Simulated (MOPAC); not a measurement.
# PM6-D3H4 run of C4H5NS (4-methylthiazole)

What is the vertical ionisation energy of C4H5NS (4-methylthiazole) at PM6-D3H4? 

The calculation is run with MOPAC 23.2.5.

4 further runs of the same task are left out: 1 that didn't finish, 3 set aside as unsound or not needed.

## 1. The molecule

C4H5NS: 11 atoms, total charge 0, spin state singlet. As SMILES, `Cc1cscn1`. Geometry: optimised at PM6-D3H4.

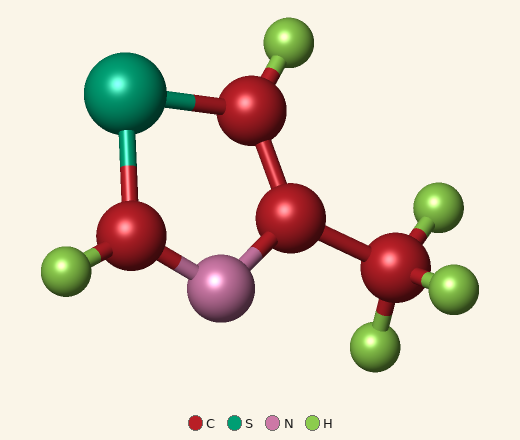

The structure, seen from a chosen angle (carbon red, sulfur teal, nitrogen pink, hydrogen green).

## 2. Vibrational wavenumbers at PM6-D3H4

File input.mop:

```
PM6-D3H4 FORCE THERMO(200,600,200) AUX(PRECISION=6) T=10M THREADS=1
PM6-D3H4 frequencies

C     -0.158375 1    -0.676761 1     1.528770 1
C      0.028259 1    -0.085975 1     0.180479 1
C      1.205871 1     0.119317 1    -0.486455 1
S      0.896826 1     0.843886 1    -2.030724 1
C     -0.845896 1     0.837073 1    -1.699707 1
N     -1.135043 1     0.330327 1    -0.528419 1
H      0.805397 1    -1.053540 1     1.938730 1
H     -0.891378 1    -1.520617 1     1.469368 1
H     -0.577282 1     0.098860 1     2.218415 1
H      2.204709 1    -0.109119 1    -0.162367 1
H     -1.559977 1     1.220713 1    -2.417630 1
```

Launch:

```
$ mopac input.mop
```

input.out:

```text
MOPAC v23.2.5
PM6-D3H4 CALCULATION RESULTS
[...]
           Empirical Formula: C4 H5 N S  =    11 atoms
      MOLECULAR POINT GROUP   :   C1
[...]
 DIPOLE           X         Y         Z       TOTAL
 POINT-CHG.    -0.389     0.332    -0.009     0.511
 HYBRID         0.347     0.869    -0.003     0.936
 SUM           -0.042     1.201    -0.012     1.202
          GRADIENT NORM =   0.01515
[...]
          ZERO POINT ENERGY      48.040 KCAL/MOL
[...]
 FREQUENCY            57.03         C  1 -- H  9         +33.6% (999.0%)      0.1%
[...]
 FREQUENCY           205.22         C  1 -- C  2         +23.9% (229.2%)      0.0%
[...]
 FREQUENCY          2671.14         C  1 -- H  7         +63.3% ( 82.6%)     99.5%
[...]
 FREQUENCY          2740.43         C  5 -- H 11         +95.1% ( 99.5%)     99.9%
[...]
 FREQUENCY          2774.70         C  3 -- H 10         +96.3% ( 99.3%)    100.0%
[...]
 FREQUENCY          2845.88         C  1 -- H  7         +35.6% ( 56.2%)     97.8%
[...]
   TEMP. (K)   PARTITION FUNCTION   H.O.F.    ENTHALPY  HEAT CAPACITY ENTROPY
                                   KCAL/MOL   CAL/MOLE    CAL/K/MOL  CAL/K/MOL
 298.00  VIB.     0.1334D+02                  1927.0938    14.7800    11.6145
         ROT.     0.1512D+06                   888.2803     2.9808    26.6803
         INT.     0.2016D+07                  2815.3741    17.7608    38.2948
         TRA.     0.9545D+27                  1480.4672     4.9680    39.6903
         TOT.                       33.874    4295.8413    22.7288    77.9851
 200.00  VIB.     0.4827D+01                   779.0546     8.7157     7.0234
         ROT.     0.8311D+05                   596.1613     2.9808    25.4916
[...]
           FORCE CONSTANT IN CARTESIAN COORDINATES (Millidynes/A)
    ATOM   CHEMICAL       X               Y               Z
   NUMBER   SYMBOL  FORCE CONSTANT  FORCE CONSTANT  FORCE CONSTANT
      1       C        7.638276        6.430203        5.884201
      2       C       12.107123        9.326119        2.564617
      3       C        6.259909       10.780668        1.595611
      4       S        4.606349        3.700504        0.444564
      5       C       11.270399        5.483190        1.683237
      6       N       11.072651        6.699514        1.086436
      7       H        1.223661        3.672772        0.631233
      8       H        1.136038        1.705187        2.611823
      9       H        1.116811        1.149883        3.171168
     10       H        0.890093        4.085302        0.316537
[...]
 * JOB ENDED NORMALLY *
[...]
```

Wall time 0.48 s (1 thread of Arm Neoverse N1, shared host).

## 3. The doublet cation: a single-point energy at PM6-D3H4

File c4h5ns.mop:

```
PM6-D3H4 1SCF CHARGE=1 DISP AUX(PRECISION=9) THREADS=1
C4H5NS energy

C     -0.158375 1    -0.676761 1     1.528770 1
C      0.028259 1    -0.085975 1     0.180479 1
C      1.205871 1     0.119317 1    -0.486455 1
S      0.896826 1     0.843886 1    -2.030724 1
C     -0.845896 1     0.837073 1    -1.699707 1
N     -1.135043 1     0.330327 1    -0.528419 1
H      0.805397 1    -1.053540 1     1.938730 1
H     -0.891378 1    -1.520617 1     1.469368 1
H     -0.577282 1     0.098860 1     2.218415 1
H      2.204709 1    -0.109119 1    -0.162367 1
H     -1.559977 1     1.220713 1    -2.417630 1
```

Launch:

```
$ mopac c4h5ns.mop
```

c4h5ns.out, cut to the lines that bear on the results:

```text
MOPAC v23.2.5
PM6-D3H4 CALCULATION RESULTS
[...]
           Empirical Formula: C4 H5 N S  =    11 atoms
      MOLECULAR POINT GROUP   :   C1
[...]
     SCF FIELD WAS ACHIEVED
[...]
                              SUM =        240.03479 KCAL/MOL = FINAL HEAT OF FORMATION
          TOTAL ENERGY            =       -902.21183 EV
          ELECTRONIC ENERGY       =      -3490.46035 EV
          CORE-CORE REPULSION     =       2588.24852 EV
          COSMO AREA              =        129.30 SQUARE ANGSTROMS
          COSMO VOLUME            =        119.46 CUBIC ANGSTROMS
          IONIZATION POTENTIAL    =         15.379346 EV
          ALPHA SOMO LUMO (EV)    =        -15.379 -6.314
          BETA  SOMO LUMO (EV)    =        -15.586 -8.581
          NO. OF ALPHA ELECTRONS  =         16
          NO. OF BETA  ELECTRONS  =         15
          MOLECULAR WEIGHT        =         99.1502         POINT GROUP:  C1
[...]
                             CARTESIAN COORDINATES
   1    C       -0.158375000    -0.676761000     1.528770000
[...]
              NET ATOMIC CHARGES AND DIPOLE CONTRIBUTIONS
  ATOM NO.   TYPE          CHARGE      No. of ELECS.   s-Pop       p-Pop       d-Pop
    1          C          -0.511418        4.5114     1.09963     3.41178
    2          C           0.397809        3.6022     1.12513     2.47706
    3          C          -0.476810        4.4768     1.15986     3.31695
    4          S           0.687030        5.3130     1.90370     3.23273     0.17654
    5          C          -0.078286        4.0783     1.18745     2.89083
    6          N          -0.207326        5.2073     1.71333     3.49400
    7          H           0.210688        0.7893     0.78931
    8          H           0.235871        0.7641     0.76413
    9          H           0.236578        0.7634     0.76342
   10          H           0.257992        0.7420     0.74201
   11          H           0.247870        0.7521     0.75213
 DIPOLE           X         Y         Z       TOTAL
 POINT-CHG.     1.358     0.427    -1.123     1.813
 HYBRID         0.818     0.185    -0.552     1.004
 SUM            2.175     0.612    -1.675     2.813
[...]
                    (S**2)  =    0.798689
[...]
 * JOB ENDED NORMALLY *
[...]
```

Wall time 0.06 s (1 thread of Arm Neoverse N1, shared host).

## 4. Results

Level: PM6-D3H4.

| quantity | value |
| --- | --- |
| run 2, PM6-D3H4: heat of formation | 33.9 kcal/mol |
| run 2, PM6-D3H4: lowest harmonic wavenumber | 57 cm⁻¹ |
| run 2, PM6-D3H4: highest harmonic wavenumber | 2846 cm⁻¹ |
| run 2, PM6-D3H4: zero-point energy | 201.0 kJ/mol |
| doublet cation: total energy | -33.15567 Eh |
| doublet cation: HOMO energy (over α and β) | -15.38 eV |
| doublet cation: LUMO energy (over α and β) | -8.58 eV |
| doublet cation: dispersion energy | -3.65 kJ/mol |
| doublet cation: heat of formation | 240.0 kcal/mol |
| doublet cation: ⟨S²⟩ | 0.799 |
| vertical ionisation energy (to the doublet cation) | 8.940 eV |

**Reading.** Removing an electron at fixed nuclei costs 8.94 eV (206 kcal/mol). All 27 modes (run 2, PM6-D3H4) are real, so the shape is a minimum at this level.
